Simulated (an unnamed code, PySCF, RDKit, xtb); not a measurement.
# Which structure has the formula AlSiH2TeF?, part 2 of 2

Only the formula AlSiH2TeF is given. Aim: find the structure of lowest free energy at 298.15 K, then its properties.

xtb, the unnamed code and PySCF; isolated molecules.

## (11) c799a at CCSD(T)/def2-SVP

input.yaml

```yaml
crystal:
  periodic: [false, false, false]
  atoms:
    - symbol: Al
      position_ang: [1.425579, -1.119579, 0.094406]
    - symbol: F
      position_ang: [1.648189, -2.722031, -0.331152]
    - symbol: Si
      position_ang: [0.030902, -0.888302, 2.557750]
    - symbol: Te
      position_ang: [2.437228, -0.463409, 2.374443]
    - symbol: H
      position_ang: [1.222695, -0.033869, -1.027984]
    - symbol: H
      position_ang: [-0.183455, -1.126489, 0.958568]
basis:
  gaussian:
    orbitals: def2-SVP
correlation:
  method: ccsd_t
  frozen_orbitals: {H: 0, F: 1, Si: 5, Te: 4, Al: 5}
```

Command:

```bash
dft run input.yaml --threads 1 --pin off --max-ram 2610MiB --events-out events.jsonl --progress --plain --runs-dir runs
```

What it wrote, cut to the lines that bear on the results:

```text
Warning: RAYON_NUM_THREADS=1 ignored (pool sized by the plan → 1); use --threads N
Functional definition: HF
  name "HF"
[...]
887 factors; integrals over basis functions are off by at most 1.5e-3 eV
[...]
mean field -24443.61743136 eV, -898.2863721236 hartree, gradient 1.3e-6 eV, S^2 0.000000; 0 other end points of the search recorded, 0 dependent functions left out; unrestricted orbitals would lower it
15 core orbitals not correlated: weight in the atoms' cores, before any rotation towards them, 1.000 or more for the frozen orbitals, at most 0.000 for the correlated occupied ones
reference -24443.61743136 eV, -898.2863721236 hartree; 16, 16 occupied and 55, 55 virtual orbitals, 887 factors
second order -12.42802235 eV of doubles, -0.00000000 eV of singles
cycle   1  -12.84344710 eV  change   -4.2e-1 eV  update   1.2e-1
[...]
cycle  11  -13.35185692 eV  change    1.8e-5 eV  update   2.1e-5
perturbative correction -0.41262154 eV, -0.0151635621 hartree
Total energy: -24457.38190983 eV, -898.7922073773 hartree
```

It took 17 s on 1 thread of Intel Xeon at 2.50GHz (Skylake/Cascade Lake), shared host.

For c799a the log finds that unrestricted Hartree-Fock orbitals lie lower, a sign to watch the closed-shell reference there.

## (12) The ranking

Energies in kcal/mol from c469a; G adds the thermal terms to the CCSD(T)/def2-SVP + MP2/def2-TZVPP - MP2/def2-SVP energy.

```csv
label,SMILES,spin,PBE0-D3(BJ)/def2-SVP,HF/def2-SVP,MP2/def2-SVP,CCSD(T)/def2-SVP + MP2/def2-TZVPP - MP2/def2-SVP,G,share at equilibrium,T1
c469a,[F][Al]1[SiH2][Te]1,singlet,0.0,0.0,0.0,0.0,0.0,98.2 %,0.014
c799a,[F][AlH]1[H][Si][Te]1 ‡,singlet,7.8,8.2,6.6,3.8,2.4,1.8 %,0.019
c422a,[F][AlH]1[SiH][Te]1 ‡,singlet,13.6,14.5,12.9,11.6,9.7,< 0.1 %,0.019
```

‡ marks the bonded skeleton alone, with all bonds drawn single: no Lewis structure was assigned that passes a check against the bond lengths.

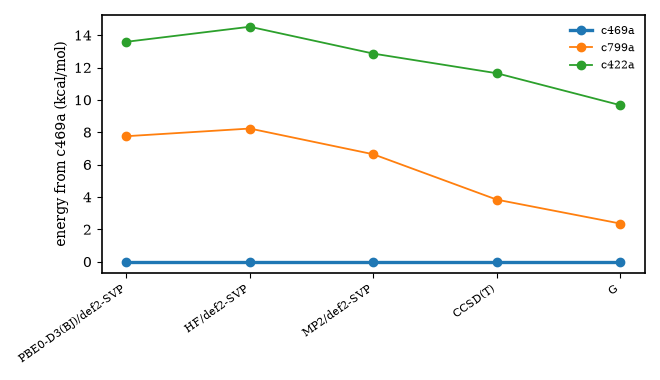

The finalists at each level, measured from c469a.

Lowest found: c469a, `[F][Al]1[SiH2][Te]1`, a singlet of point group Cs. Bond lengths: Al1–F2 1.658 Å, Al1–Si3 2.340 Å, Al1–Te4 2.474 Å, Si3–Te4 2.617 Å, Si3–H5 1.494 Å, Si3–H6 1.494 Å. Angles: F2–Al1–Si3 152.5°, F2–Al1–Te4 141.7°, Si3–Al1–Te4 65.8°, Al1–Si3–Te4 59.6°, Al1–Te4–Si3 54.6°, Al1–Si3–H5 124.5°, Al1–Si3–H6 124.5°, Te4–Si3–H5 111.9°, Te4–Si3–H6 111.9°, H5–Si3–H6 109.7°.

```xyz
6

Al   -0.1750   -0.4963    0.8685
F    -1.6796   -0.1425    1.4675
Si    1.8916   -1.5906    0.9593
Te    1.3286    0.0149   -1.0289
H     3.0689   -1.1127    1.7444
H     2.1300   -2.9898    0.4945
```

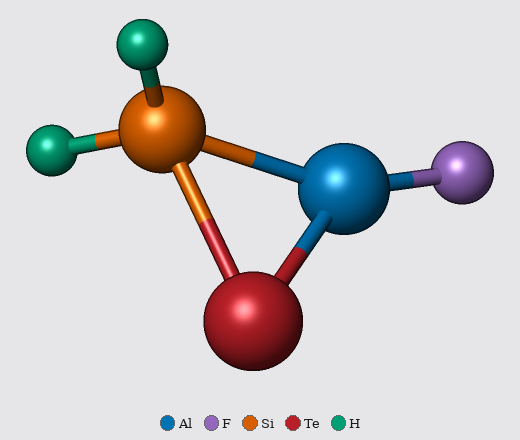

The lowest structure found, seen from a chosen angle (aluminium blue, fluorine purple, silicon orange, tellurium red, hydrogen teal).

## (13) Density, orbitals and dipole (PBE0/def2-TZVPD)

input.yaml

```yaml
basis:
  gaussian: {orbitals: def2-TZVPD}
crystal:
  periodic: [false, false, false]
  atoms:
    - {symbol: Al, position_ang: [-0.174978, -0.496250, 0.868512]}
    - {symbol: F, position_ang: [-1.679628, -0.142516, 1.467496]}
    - {symbol: Si, position_ang: [1.891621, -1.590574, 0.959323]}
    - {symbol: Te, position_ang: [1.328604, 0.014881, -1.028850]}
    - {symbol: H, position_ang: [3.068881, -1.112714, 1.744443]}
    - {symbol: H, position_ang: [2.130011, -2.989806, 0.494506]}
hamiltonian: {xc: pbe0}
output: {forces: true, orbitals: {seedname: orbitals}}
```

Command:

```bash
dft run input.yaml --threads 1 --pin off --max-ram 2610MiB --events-out events.jsonl --progress --plain --runs-dir runs
```

What it wrote, cut to the lines that bear on the results:

```text
Warning: RAYON_NUM_THREADS=1 ignored (pool sized by the plan → 1); use --threads N
[... 2 set-up lines as earlier in the session ...]
[...]
1366 factors; their error is unknown
[...]
mean field -24513.29251398 eV, -900.8468841825 hartree, gradient 1.8e-5 eV, S^2 0.000000; 0 other end points of the search recorded, 0 dependent functions left out
[...]
reference -24513.29255304 eV, -900.8468856176 hartree; 31, 31 occupied and 172, 172 virtual orbitals, 1366 factors
[...]
Atom 1 at    -1.679628    -0.142516     1.467496 Å, force     0.414931    -0.092483    -0.172645 eV/Å
Atom 2 at     1.891621    -1.590574     0.959323 Å, force     0.077240    -0.015088    -0.035464 eV/Å
Atom 3 at     1.328604     0.014881    -1.028850 Å, force     0.021765    -0.056638     0.068891 eV/Å
Atom 4 at     3.068881    -1.112714     1.744443 Å, force    -0.095540    -0.052657    -0.078264 eV/Å
Atom 5 at     2.130011    -2.989806     0.494506 Å, force    -0.005594     0.127644     0.041854 eV/Å
Dipole moment:     0.156268    -0.137141     0.088640 e Å
```

It took 27 s on 1 thread of Intel Xeon at 2.50GHz (Skylake/Cascade Lake), shared host; peak memory 0.54 GiB.

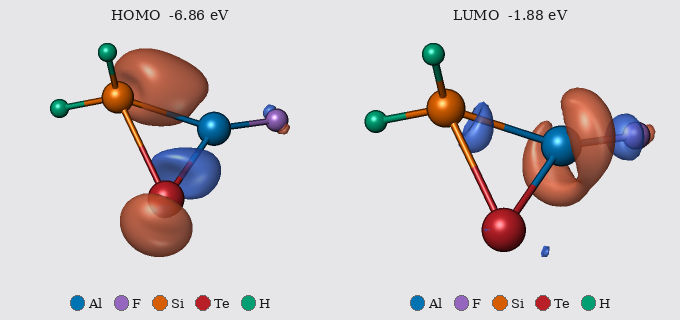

Frontier orbitals of this run, surfaces at ±0.2 Å^-3/2.

## (14) Frequencies after a tight-binding relaxation (GFN2-xTB)

start.xyz

```xyz
6
c469a
Al    -0.174978    -0.496250     0.868512
F     -1.679628    -0.142516     1.467496
Si     1.891621    -1.590574     0.959323
Te     1.328604     0.014881    -1.028850
H      3.068881    -1.112714     1.744443
H      2.130011    -2.989806     0.494506
```

Command:

```bash
xtb start.xyz --gfn 2 --ohess tight
```

What it wrote, cut to the lines that bear on the results:

```text
[...]
         ::                     SUMMARY                     ::
         :::::::::::::::::::::::::::::::::::::::::::::::::::::
         :: total energy             -11.719659007890 Eh    ::
         :: gradient norm              0.000054840806 Eh/a0 ::
         :: HOMO-LUMO gap              2.225884956147 eV    ::
         ::.................................................::
         :: SCC energy               -11.771618352122 Eh    ::
         :: -> isotropic ES            0.028622242555 Eh    ::
         :: -> anisotropic ES          0.000586699499 Eh    ::
         :: -> anisotropic XC         -0.004324017884 Eh    ::
         :: -> dispersion             -0.004389240186 Eh    ::
         :: repulsion energy           0.051959344233 Eh    ::
         :: add. restraining           0.000000000000 Eh    ::
         :: total charge               0.000000000000 e     ::
         :::::::::::::::::::::::::::::::::::::::::::::::::::::
[...]
          | TOTAL ENERGY              -11.719659007585 Eh   |
          | TOTAL ENTHALPY            -11.693302050861 Eh   |
          | TOTAL FREE ENERGY         -11.733946201105 Eh   |
          | GRADIENT NORM               0.000054535675 Eh/α |
[...]
```

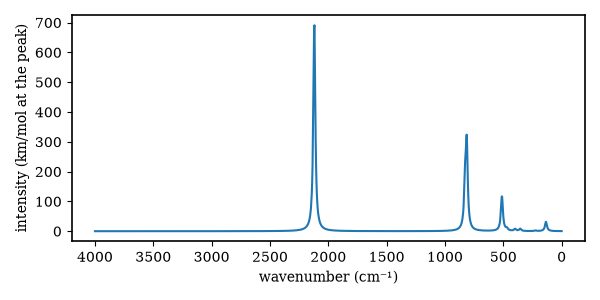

Harmonic infrared spectrum, unscaled, lines broadened by 10 cm⁻¹.

## (15) Electronic excitations (TD-B3LYP/def2-SVPD)

An in-house driver calls PySCF's response routines at TD-B3LYP/def2-SVPD; it has no typed input.

What it wrote:

```text
coarse grid: 31040 points
cycle   1  E = -898.5849875132  dE = -2.548e+01  |g| = 3.035e+00  |ddm| = 1.145e+01
cycle   2  E = -891.9004207551  dE =  6.685e+00  |g| = 4.185e+00  |ddm| = 1.428e+01
cycle   3  E = -900.2617182612  dE = -8.361e+00  |g| = 1.103e+00  |ddm| = 1.057e+01
cycle   4  E = -900.1388439635  dE =  1.229e-01  |g| = 1.336e+00  |ddm| = 4.311e+00
cycle   5  E = -900.9710611242  dE = -8.322e-01  |g| = 1.444e-01  |ddm| = 2.594e+00
cycle   6  E = -900.9733075248  dE = -2.246e-03  |g| = 1.278e-01  |ddm| = 4.395e-01
cycle   7  E = -900.9788324722  dE = -5.525e-03  |g| = 3.031e-02  |ddm| = 2.156e-01
cycle   8  E = -900.9791393036  dE = -3.068e-04  |g| = 7.002e-03  |ddm| = 5.832e-02
cycle   9  E = -900.9791541970  dE = -1.489e-05  |g| = 2.929e-03  |ddm| = 1.242e-02
cycle  10  E = -900.9791563699  dE = -2.173e-06  |g| = 7.308e-04  |ddm| = 4.689e-03
final grid: 60208 points
cycle  11  E = -900.9790761914  dE =  1.222e-07  |g| = 1.093e-03  |ddm| = 2.949e-03
cycle  12  E = -900.9790756929  dE =  4.985e-07  |g| = 1.781e-03  |ddm| = 3.560e-03
cycle  13  E = -900.9790765023  dE = -8.094e-07  |g| = 1.284e-04  |ddm| = 2.125e-03
cycle  14  E = -900.9790765093  dE = -7.006e-09  |g| = 1.696e-05  |ddm| = 2.534e-04
cycle  15  E = -900.9790765094  dE = -8.663e-11  |g| = 5.662e-06  |ddm| = 3.918e-05
converged SCF energy = -900.9790765094

Static polarisability (au): isotropic 101.477, principal 79.861 102.483 122.087

Singlet excitations
state   eV       nm        f      main configurations
  1   3.6280    341.7   0.00905   H->L 0.97
  2   3.7415    331.4   0.00787   H-1->L 0.97
  3   3.8683    320.5   0.00409   H-1->L+1 0.97
  4   4.0990    302.5   0.01113   H->L+1 0.84, H-2->L 0.09
  5   4.3438    285.4   0.01723   H->L+2 0.98
  6   4.5583    272.0   0.06108   H-1->L+2 0.88
  7   4.9732    249.3   0.00429   H-2->L+1 0.98
  8   5.1721    239.7   0.06228   H-2->L 0.79, H-2->L+2 0.10

Triplet excitations (Tamm-Dancoff, eV): 3.2143 3.3092 3.3633
```

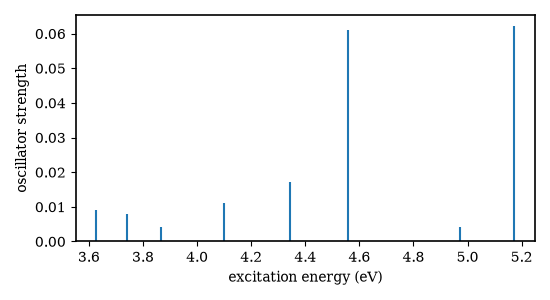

Vertical excitations as sticks.

The roots found:

```csv
excited state,energy (eV),strength
1,3.628,0.0091
2,3.741,0.0079
3,3.868,0.0041
4,4.099,0.0111
5,4.344,0.0172
6,4.558,0.0611
7,4.973,0.0043
8,5.172,0.0623
```

## (16) The cation at the same geometry (PBE0/def2-TZVPD)

Edit input.yaml of step 13 so:

```diff
@@ -1,3 +1,4 @@
 basis:
-  gaussian: {orbitals: def2-TZVPD}
+  gaussian:
+    orbitals: def2-TZVPD
 crystal:
@@ -11,3 +12,7 @@
     - {symbol: H, position_ang: [2.130011, -2.989806, 0.494506]}
-hamiltonian: {xc: pbe0}
-output: {forces: true, orbitals: {seedname: orbitals}}
+hamiltonian:
+  xc: {name: PBE0}
+magnetization:
+  spin_polarized: true
+  initial_magnetization: 1
+total_charge: 1
```

Command:

```bash
dft run input.yaml --threads 1 --pin off --max-ram 2610MiB --events-out events.jsonl --progress --plain --runs-dir runs
```

What it wrote, cut to the lines that bear on the results:

```text
Warning: RAYON_NUM_THREADS=1 ignored (pool sized by the plan → 1); use --threads N
[... 2 set-up lines as earlier in the session ...]
[...]
1366 factors; their error is unknown
[...]
mean field -24504.57073443 eV, -900.5263646958 hartree, gradient 2.7e-6 eV, S^2 0.757599; 5 other end points of the search recorded, 0 dependent functions left out
reference -24504.57077029 eV, -900.5263660137 hartree; 31, 30 occupied and 172, 173 virtual orbitals, 1366 factors
Total energy: -24504.57077029 eV, -900.5263660137 hartree
```

Wall time 3.2 min (1 thread of Intel Xeon at 2.50GHz (Skylake/Cascade Lake), shared host); peak memory 0.97 GiB.

Difference from the parent: 8.72 eV.

## (17) The anion at the same geometry (PBE0/def2-TZVPD)

Edit input.yaml of step 16 so:

```diff
@@ -1,4 +1 @@
-basis:
-  gaussian:
-    orbitals: def2-TZVPD
 crystal:
@@ -12,4 +9,5 @@
     - {symbol: H, position_ang: [2.130011, -2.989806, 0.494506]}
-hamiltonian:
-  xc: {name: PBE0}
+basis:
+  gaussian:
+    orbitals: def2-TZVPD
 magnetization:
@@ -17,2 +15,6 @@
   initial_magnetization: 1
-total_charge: 1
+scf:
+  lower_state_search: "off"
+total_charge: -1
+hamiltonian:
+  xc: {name: PBE0}
```

Command:

```bash
dft run input.yaml --threads 1 --pin off --max-ram 2610MiB --events-out events.jsonl --progress --plain --runs-dir runs
```

What it wrote, cut to the lines that bear on the results:

```text
Warning: RAYON_NUM_THREADS=1 ignored (pool sized by the plan → 1); use --threads N
[... 2 set-up lines as earlier in the session ...]
[...]
1366 factors; their error is unknown
[...]
mean field -24513.75653496 eV, -900.8639366388 hartree, gradient 8.9e-6 eV, S^2 0.755080; 0 other end points of the search recorded, 0 dependent functions left out
reference -24513.75658344 eV, -900.8639384204 hartree; 32, 31 occupied and 171, 172 virtual orbitals, 1366 factors
Total energy: -24513.75658344 eV, -900.8639384204 hartree
Checks for a lower state left out: stability, starts, cluster_reference, orbital_swaps, neighbouring_geometries, increment
```

Run time: 30 s. Hardware: 1 thread of Intel Xeon at 2.50GHz (Skylake/Cascade Lake), shared host; peak memory 0.57 GiB.

Parent less the species with the added electron: 0.46 eV.

## (18) The triplet at the same geometry (PBE0/def2-TZVPD)

Edit input.yaml of step 17 so:

```diff
@@ -10,11 +10,4 @@
 basis:
-  gaussian:
-    orbitals: def2-TZVPD
-magnetization:
-  spin_polarized: true
-  initial_magnetization: 1
-scf:
-  lower_state_search: "off"
-total_charge: -1
-hamiltonian:
-  xc: {name: PBE0}
+  gaussian: {orbitals: def2-TZVPD}
+hamiltonian: {xc: pbe0}
+magnetization: {spin_polarized: true, initial_magnetization: 2}
```

Command:

```bash
dft run input.yaml --threads 1 --pin off --max-ram 2610MiB --events-out events.jsonl --progress --plain --runs-dir runs
```

What it wrote, cut to the lines that bear on the results:

```text
Warning: RAYON_NUM_THREADS=1 ignored (pool sized by the plan → 1); use --threads N
[... 2 set-up lines as earlier in the session ...]
[...]
1366 factors; their error is unknown
[...]
mean field -24510.09669844 eV, -900.7294401273 hartree, gradient 4.9e-6 eV, S^2 2.007534; 8 other end points of the search recorded, 0 dependent functions left out
reference -24510.09674238 eV, -900.7294417422 hartree; 32, 30 occupied and 171, 173 virtual orbitals, 1366 factors
Total energy: -24510.09674238 eV, -900.7294417422 hartree
```

It took 3.4 min on 1 thread of Intel Xeon at 2.50GHz (Skylake/Cascade Lake), shared host; peak memory 0.98 GiB.

It lies 3.20 eV above the singlet.

## (19) Stability of the closed-shell solution (PBE0/def2-SVP)

Edit start.xyz of step 14 so:

```diff
@@ -1,3 +1,3 @@
 6
-c469a
+AlFH2SiTe
 Al    -0.174978    -0.496250     0.868512
```

calc.py

```python
from pyscf import gto, dft

mol = gto.Mole()
mol.atom = 'start.xyz'
mol.basis = 'def2-svp'
mol.ecp = {'Te': 'def2-svp'}
mol.verbose = 3
mol.max_memory = 1860
mol.build()

myscf = dft.RKS(mol, xc='pbe0')
myscf = myscf.density_fit(auxbasis='def2-universal-jkfit')
myscf.grids.level = 3
myscf.max_cycle = 100
myscf.kernel()
if not myscf.converged:
    myscf = myscf.newton().run(myscf.mo_coeff, myscf.mo_occ)

energy = myscf.e_tot
print('E = %.10f Eh' % energy)
mo_i, mo_e, stable_i, stable_e = myscf.stability(internal=True, external=True, return_status=True)
print('stable: internal', stable_i, 'external', stable_e)
```

Command:

```bash
OMP_NUM_THREADS=1 python calc.py
```

What it wrote:

```text
converged SCF energy = -900.522473912535
E = -900.5224739125 Eh
<class 'pyscf.df.df_jk.DFRKS'> wavefunction is stable in the internal stability analysis
<class 'pyscf.df.df_jk.DFRKS'> wavefunction is stable in the real -> complex stability analysis
<class 'pyscf.df.df_jk.DFRKS'> wavefunction is stable in the RHF/RKS -> UHF/UKS stability analysis
stable: internal True external True
```

## (20) Summary of results

This closing draws on all 2 parts.

| quantity | value |
| --- | --- |
| lowest structure found | [F][Al]1[SiH2][Te]1, singlet, Cs |
| next finalist | [F][AlH]1[H][Si][Te]1 ‡, singlet, 2.4 kcal/mol higher in G |
| share at equilibrium, among the finalists | 98.2 % |
| funnel | 59 starts, 48 minima at GFN2-xTB, 17 screening runs, 5 relaxed, 3 ranked |
| harmonic wavenumbers, lowest and highest (PBE0-D3(BJ)/def2-SVP) | 147 and 2236 cm⁻¹ |
| rotational constants, same geometry | 0.1076, 0.04919, 0.03417 cm⁻¹ |
| dipole moment (PBE0/def2-TZVPD) | 1.09 D |
| HOMO energy (PBE0/def2-TZVPD) | -6.86 eV |
| LUMO energy (PBE0/def2-TZVPD) | -1.88 eV |
| HOMO–LUMO gap (PBE0/def2-TZVPD) | 4.98 eV |
| lowest excitation (TD-B3LYP/def2-SVPD) | 3.63 eV (f = 0.009) |
| strongest of the states computed, same level | 5.17 eV (f = 0.062) |
| lowest triplet excitation, same level, Tamm-Dancoff | 3.21 eV |
| vertical ionisation energy | 8.72 eV |
| vertical electron affinity | 0.46 eV |
| vertical triplet less singlet | +3.20 eV |

`[F][Al]1[SiH2][Te]1` comes out lowest. The margin, 2.4 kcal/mol, is modest. PBE0-D3(BJ)/def2-SVP, HF/def2-SVP and MP2/def2-SVP already put its bonding pattern lowest among the structures in one piece. Spin-orbit coupling, which matters for elements this heavy, is left out. Lowest found is not proven lowest: the search is finite, and each finalist counts with one conformer. Patterns outside the rules of the enumeration were met only by chance. The lowest isomer need not be the one that is made and kept in a bottle, which depends on barriers.

‡ marks the bonded skeleton alone, with all bonds drawn single: no Lewis structure was assigned that passes a check against the bond lengths.
